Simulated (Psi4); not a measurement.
# PKZB/cc-pV(T+d)Z (density fitting) run of Be2H4O2 ((HBe-mu-OH)2)

What is the energy difference between two shapes of Be2H4O2 ((HBe-mu-OH)2) at PKZB/cc-pV(T+d)Z (density fitting)? 

The results are computed with Psi4 1.11.

7 further runs of the same task are left out: 1 that didn't finish, 6 set aside as unsound or not needed.

## 1. The molecule

The species is Be2H4O2 (8 atoms), meant as a singlet with charge 0. The shape comes from GFN2-xTB, which is rough for such elements, and wasn't checked as a minimum.

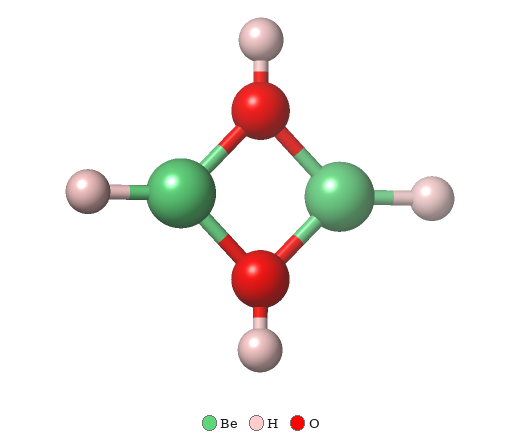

The structure, seen from a chosen angle (beryllium green, hydrogen pink, oxygen red).

## 2. The energy at PKZB/cc-pV(T+d)Z (density fitting)

Input file be2h4o2.py:

```python
import psi4

psi4.set_memory('1600 MB')
psi4.set_num_threads(1)
psi4.set_output_file('be2h4o2.out', False)

mol = psi4.geometry("""
0 1
Be    -1.48844278     0.91857697     1.12574765
H     -3.24086141     1.96074203     2.44885829
O     -1.09233729     0.43178352    -1.79079896
Be     1.48872624    -0.92071236    -1.12531301
H      3.20773451    -2.02353763    -2.44252771
O      1.10860783    -0.40115106     1.78701951
H     -2.01586534     0.77106495    -3.29207298
H      2.03245714    -0.73674752     3.28906832
units au
""")

options = {'basis': 'cc-pV(T+d)Z', 'scf_type': 'df'}
psi4.set_options(options)

E, wfn = psi4.energy('pkzb', molecule=mol, return_wfn=True)
print(f'pkzb energy: {E:.10f} Eh')
for k, v in sorted(psi4.core.scalar_variables().items()):
    print(f'{k:45s} {v:18.10f}')
```

Command:

```sh
$ python be2h4o2.py
```

be2h4o2.out:

```text
[...]
  Running in c1 symmetry.
[...]
  Nuclear repulsion =   88.623437384076510
[...]
  Multiplicity = 1
[...]
  Nalpha       = 14
  Nbeta        = 14
[...]
    Number of basis functions: 176
[...]
   @DF-RKS iter   1:  -181.75642580333118   -3.78755e-01   6.41251e-03 ADIIS/DIIS
[...]
   @DF-RKS iter   9:  -182.23081612998209   -3.23764e-08   4.86471e-08 DIIS
[...]
    Orbital Energies [Eh]
    ---------------------
    Doubly Occupied:
       1A    -18.790401     2A    -18.790259     3A     -3.816023
       4A     -3.815816     5A     -0.961134     6A     -0.935171
       7A     -0.553613     8A     -0.451871     9A     -0.373361
      10A     -0.359516    11A     -0.343803    12A     -0.295085
      13A     -0.257884    14A     -0.239181
[...]
  @DF-RKS Final Energy:  -182.23081612998209
   => Energetics <=
    Nuclear Repulsion Energy =             88.6234373840765102
    One-Electron Energy =                -424.4271767445791284
    Two-Electron Energy =                 177.7974244407154174
    DFT Exchange-Correlation Energy =     -24.2245012101948980
    Empirical Dispersion Energy =           0.0000000000000000
    VV10 Nonlocal Energy =                  0.0000000000000000
    Total Energy =                       -182.2308161299820881
[...]
 Multipole Moments:
 ------------------------------------------------------------------------------------
     Multipole            Electronic (a.u.)      Nuclear  (a.u.)        Total (a.u.)
 ------------------------------------------------------------------------------------
 L = 1.  Multiply by 2.5417464519 to convert [e a0] to [Debye]
 Dipole X            :          0.0239091           -0.0127556            0.0111535
 Dipole Y            :          0.0399607           -0.0209617            0.0189991
 Dipole Z            :         -0.0033823            0.0023820           -0.0010003
 Magnitude           :                                                    0.0220537
[...]
```

Standard output:

```text
pkzb energy: -182.2308161300 Eh
CURRENT ENERGY                                   -182.2308161300
CURRENT REFERENCE ENERGY                         -182.2308161300
DD SOLVATION ENERGY                                 0.0000000000
DFT FUNCTIONAL TOTAL ENERGY                      -182.2308161300
DFT TOTAL ENERGY                                 -182.2308161300
DFT VV10 ENERGY                                     0.0000000000
DFT XC ENERGY                                     -24.2245012102
GRID ELECTRONS ALPHA                               14.0000089633
GRID ELECTRONS BETA                                14.0000089633
GRID ELECTRONS TOTAL                               28.0000179267
NUCLEAR REPULSION ENERGY                           88.6234373841
ONE-ELECTRON ENERGY                              -424.4271767446
PCM POLARIZATION ENERGY                             0.0000000000
PE ENERGY                                           0.0000000000
SCF ITERATION ENERGY                             -182.2308161300
SCF ITERATIONS                                      9.0000000000
SCF TOTAL ENERGY                                 -182.2308161300
TWO-ELECTRON ENERGY                               177.7974244407
XC GRID RADIAL POINTS                              75.0000000000
XC GRID SPHERICAL POINTS                          302.0000000000
XC GRID TOTAL POINTS                           172968.0000000000
```

Wall time 41 s (1 thread of AMD EPYC 7R43 (Zen 3), shared host); peak memory 1.2 GiB.

## 3. The distorted shape, same level

Input file calc.py:

```python
import psi4

psi4.set_memory(1600000000)
psi4.set_num_threads(1)
psi4.set_output_file('be2h4o2.out', False)

geom = psi4.geometry("""
0 1
Be
H 1 1.272337
O 1 1.612303 2 134.2641
Be 3 1.567126 1 87.70451 2 -178.57069
H 4 1.292677 3 133.80412 1 178.72679
O 1 1.564167 2 132.41763 3 -179.00603
H 3 0.943229 4 138.00139 5 -5.77118
H 6 0.892636 1 140.86582 2 0.04111
""")

options = {'scf_type': 'df'}
psi4.set_options(options)

e = psi4.energy("pkzb/cc-pV(T+d)Z", molecule=geom)
print(f'pkzb/cc-pV(T+d)Z energy: {e:.10f} Eh')
```

Command:

```sh
$ python calc.py
```

be2h4o2.out:

```text
[...]
  Running in c1 symmetry.
[...]
  Nuclear repulsion =   88.245478579408413
[...]
  Multiplicity = 1
[...]
  Nalpha       = 14
  Nbeta        = 14
[...]
    Number of basis functions: 176
[...]
   @DF-RKS iter   1:  -181.75869937305185   -3.86574e-01   6.39269e-03 DIIS/ADIIS
[...]
   @DF-RKS iter   8:  -182.22380082828397   -9.80173e-07   9.16434e-07 DIIS
[...]
    Orbital Energies [Eh]
    ---------------------
    Doubly Occupied:
       1A    -18.791873     2A    -18.784973     3A     -3.822653
       4A     -3.817202     5A     -0.965681     6A     -0.942261
       7A     -0.557198     8A     -0.460621     9A     -0.371032
      10A     -0.358423    11A     -0.342265    12A     -0.296693
      13A     -0.259194    14A     -0.239939
[...]
  @DF-RKS Final Energy:  -182.22380082828397
   => Energetics <=
    Nuclear Repulsion Energy =             88.2454785794084131
    One-Electron Energy =                -423.5895476496999095
    Two-Electron Energy =                 177.3648557330901667
    DFT Exchange-Correlation Energy =     -24.2445874910826511
    Empirical Dispersion Energy =           0.0000000000000000
    VV10 Nonlocal Energy =                  0.0000000000000000
    Total Energy =                       -182.2238008282839701
[...]
 Multipole Moments:
 ------------------------------------------------------------------------------------
     Multipole            Electronic (a.u.)      Nuclear  (a.u.)        Total (a.u.)
 ------------------------------------------------------------------------------------
 L = 1.  Multiply by 2.5417464519 to convert [e a0] to [Debye]
 Dipole X            :          0.0428464            0.0127459            0.0555922
 Dipole Y            :          0.0225854            0.0315517            0.0541370
 Dipole Z            :          0.0025578           -0.0340729           -0.0315152
 Magnitude           :                                                    0.0837527
[...]
```

The script printed:

```text
pkzb/cc-pV(T+d)Z energy: -182.2238008283 Eh
```

Wall time 44 s (1 thread of AMD EPYC 7R43 (Zen 3), shared host); peak memory 1.2 GiB.

## 4. What came out

At PKZB/cc-pV(T+d)Z (density fitting):

| quantity | value |
| --- | --- |
| first shape: total energy | -182.23082 Eh |
| first shape: dipole moment | 0.06 D |
| first shape: HOMO energy | -6.51 eV |
| first shape: LUMO energy | -0.14 eV |
| first shape: HOMO–LUMO gap | 6.37 eV |
| distorted shape: total energy | -182.22380 Eh |
| distorted shape: dipole moment | 0.21 D |
| distorted shape: HOMO energy | -6.53 eV |
| distorted shape: LUMO energy | -0.09 eV |
| distorted shape: HOMO–LUMO gap | 6.44 eV |
| energy change with the atoms displaced | 0.191 eV |

With the atoms displaced the energy rises by 0.19 eV (4.4 kcal/mol). The first shape isn't relaxed at this level, so the change isn't measured from a minimum.
